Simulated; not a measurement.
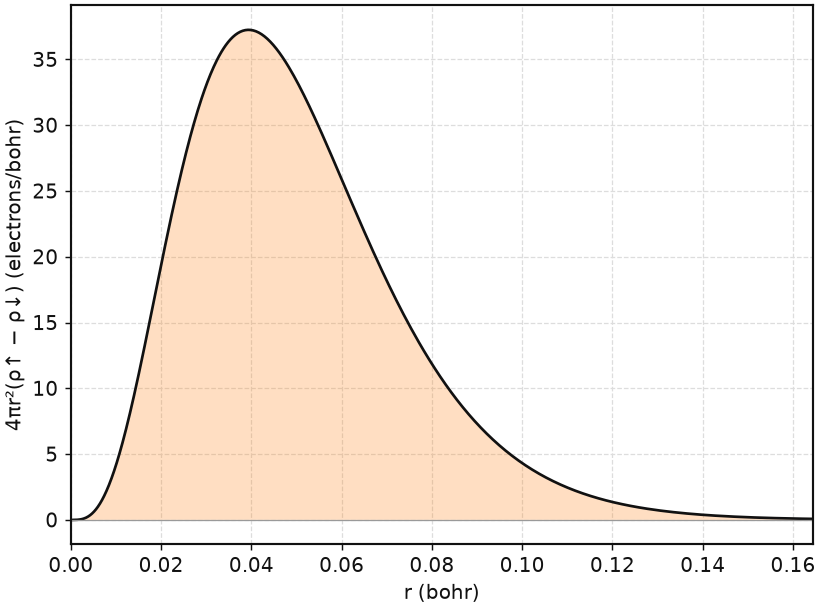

System: the Pu⁸⁶⁺ ion, configuration [He] 2s2 2p4 (high spin). Computed with the in-house radial solver: scalar-relativistic Kohn-Sham, r2SCAN, spin-polarised, spherical densities, finite nucleus.

The plot shows the radial spin density.

### Describe it and give its main numbers.

The curve integrates to 2 unpaired electrons, held by 2p (+2). Its largest value, 37.2 electrons/bohr, lies near r = 0.039 bohr. Regions of the opposite sign are negligible.

Run time: the run behind this took 0.08 s on one thread (processor not recorded).
